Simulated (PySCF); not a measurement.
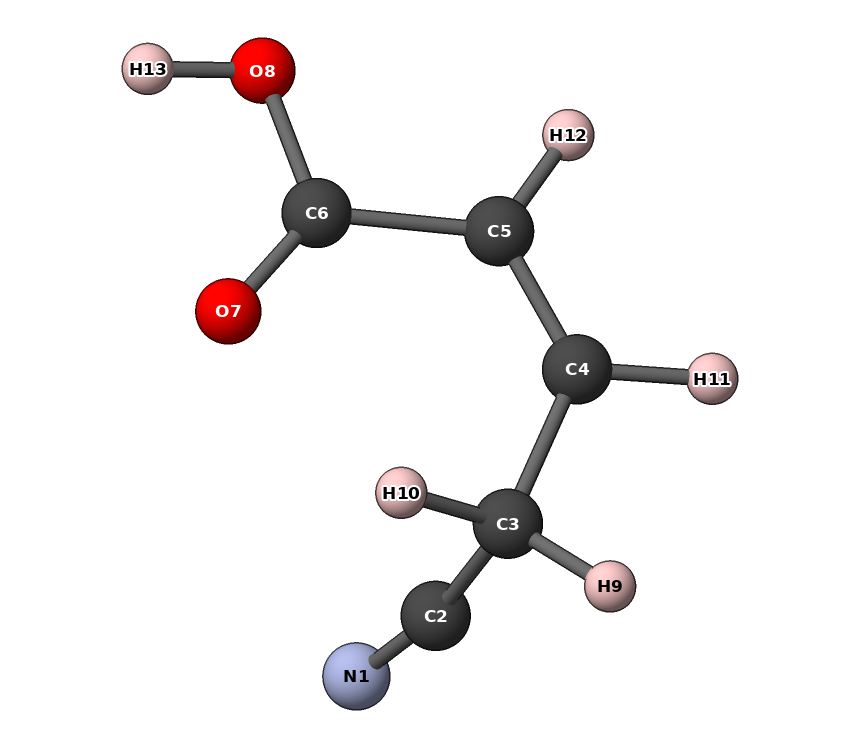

The questions are on isotropic NMR shieldings of the C atoms. Geometry: a frame of a GFN2-xTB molecular-dynamics simulation, not a minimum. Method: GIAO PBE0/pcSseg-1 NMR shielding, non-relativistic, gas phase (PySCF 2.14.0).

Which C atom is the most shielded (lowest chemical shift)?

Answer. C3 (169.4 ppm).

Which C atom is the least shielded (highest chemical shift)?

Answer. C6 (21.4 ppm).

How wide is the range of C shifts?

Answer. 148.0 ppm.

Give the isotropic NMR shieldings of the C atoms atom by atom.

```
atom  σ (ppm)
  C2     70.9
  C3    169.4
  C4     35.6
  C5     62.0
  C6     21.4
```

Time and hardware: the PBE0/pcSseg-1 NMR shielding run behind this (13 atoms in its input) took 14 s on one thread of AMD EPYC 7R13, with a peak memory of 0.82 GiB. The host was shared with other jobs.
